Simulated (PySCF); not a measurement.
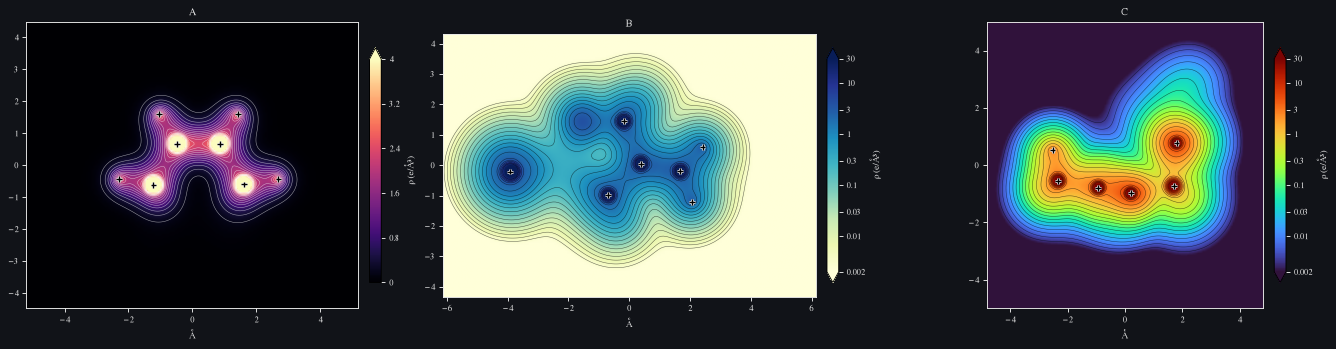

The total electron density of 3 systems, each on a plane through atoms (crosses mark nuclei in the plane).

Theory: CAM-B3LYP/def2-SVPD, SCF density, gas phase in PySCF.

System 1: C$_{4}$H$_{7}$ClOSi, the plane of atoms C1, C2 and C3. Geometry: GFN2-xTB.

```xyz
14

C    -2.0458   -0.4333   -0.0418
C    -0.7712   -0.0968   -0.1271
C    -0.2938    1.3342   -0.0563
O     1.0771    1.3903    0.2657
Si    1.8217   -0.0499    0.4383
Cl    3.5078   -0.0500   -0.6427
C     0.3701   -1.0619   -0.2645
H    -2.3632   -1.4602   -0.0924
H    -2.8217    0.3049    0.0688
H    -0.4318    1.8348   -1.0224
H    -0.8495    1.8942    0.7019
H     2.1228   -0.3147    1.8384
H     0.5280   -1.2899   -1.3218
H     0.1488   -2.0022    0.2338
```

System 2: C$_{3}$H$_{11}$BN$_{2}$Si (SMILES CC#[N+][BH2-]N(C)[SiH3]), the plane of atoms C2, C1 and H8. Geometry: GFN2-xTB.

| atom | x (Å) | y (Å) | z (Å) |
| --- | --- | --- | --- |
| C | 2.9038 | 0.3836 | 0.4020 |
| C | 1.8924 | -0.0863 | -0.4953 |
| N | 1.0782 | -0.4498 | -1.2225 |
| B | -0.2908 | -0.7569 | -1.8058 |
| N | -1.2429 | -0.2613 | -0.7423 |
| C | -1.3914 | -1.1145 | 0.4116 |
| Si | -1.7556 | 1.3678 | -0.6320 |
| H | 2.4336 | 0.7838 | 1.3009 |
| H | 3.4851 | 1.1719 | -0.0770 |
| H | 3.5684 | -0.4355 | 0.6777 |
| H | -0.3439 | -0.1348 | -2.8147 |
| H | -0.3115 | -1.9387 | -1.9514 |
| H | -0.5018 | -1.0933 | 1.0594 |
| H | -2.2460 | -0.8048 | 1.0148 |
| H | -1.5451 | -2.1474 | 0.0917 |
| H | -3.0254 | 1.3750 | 0.1047 |
| H | -0.8185 | 2.2454 | 0.1187 |
| H | -1.8974 | 1.9021 | -1.9815 |

System 3: C$_{5}$H$_{11}$AsSi, the plane of atoms C3, C4 and C5. Geometry: GFN2-xTB.

```json
{"atom": "Si", "x (Å)": "2.3451", "y (Å)": "0.0354", "z (Å)": "-0.0054"}
{"atom": "C", "x (Å)": "0.7044", "y (Å)": "0.1534", "z (Å)": "-0.9641"}
{"atom": "C", "x (Å)": "-0.2148", "y (Å)": "1.2563", "z (Å)": "-0.3973"}
{"atom": "C", "x (Å)": "-0.7567", "y (Å)": "0.8726", "z (Å)": "0.9379"}
{"atom": "C", "x (Å)": "-1.5307", "y (Å)": "-0.1997", "z (Å)": "1.0568"}
{"atom": "C", "x (Å)": "-1.8862", "y (Å)": "-1.0164", "z (Å)": "-0.1295"}
{"atom": "As", "x (Å)": "-0.2221", "y (Å)": "-1.6117", "z (Å)": "-1.0700"}
{"atom": "H", "x (Å)": "2.0717", "y (Å)": "-0.2904", "z (Å)": "1.3971"}
{"atom": "H", "x (Å)": "3.1769", "y (Å)": "-1.0074", "z (Å)": "-0.6192"}
{"atom": "H", "x (Å)": "3.0287", "y (Å)": "1.3326", "z (Å)": "-0.0893"}
{"atom": "H", "x (Å)": "0.9401", "y (Å)": "0.4305", "z (Å)": "-2.0012"}
{"atom": "H", "x (Å)": "-1.0483", "y (Å)": "1.4108", "z (Å)": "-1.0959"}
{"atom": "H", "x (Å)": "0.3391", "y (Å)": "2.1961", "z (Å)": "-0.3333"}
{"atom": "H", "x (Å)": "-0.4803", "y (Å)": "1.4669", "z (Å)": "1.7962"}
{"atom": "H", "x (Å)": "-1.8973", "y (Å)": "-0.5190", "z (Å)": "2.0234"}
{"atom": "H", "x (Å)": "-2.4871", "y (Å)": "-1.8879", "z (Å)": "0.1393"}
{"atom": "H", "x (Å)": "-2.4545", "y (Å)": "-0.4256", "z (Å)": "-0.8582"}
{"atom": "H", "x (Å)": "0.3634", "y (Å)": "-2.1904", "z (Å)": "0.2012"}
```

Question: Match each panel to its system.

Answer: Panel A is system 3, C$_{5}$H$_{11}$AsSi: the plane holds C and H. C–C (1.33 Å): the density is about 2.3 e/Å³ at the midpoint. Panel B is system 1, C$_{4}$H$_{7}$ClOSi: the plane holds C, Cl and H. C–C (1.32 Å): ρ at the midpoint is about 2.4 e/Å³. Panel C is system 2, C$_{3}$H$_{11}$BN$_{2}$Si: the plane holds C, N, B and H. C–N (1.15 Å): ρ at the midpoint is about 3.5 e/Å³.

Timing: 3 timed runs behind this (TDDFT CAM-B3LYP/def2-SVPD; inputs of 14 to 18 atoms) needed 89 s to 2.7 min of wall time each, on one thread of Arm Neoverse N1. The hosts were shared with other jobs, which can slow a run.
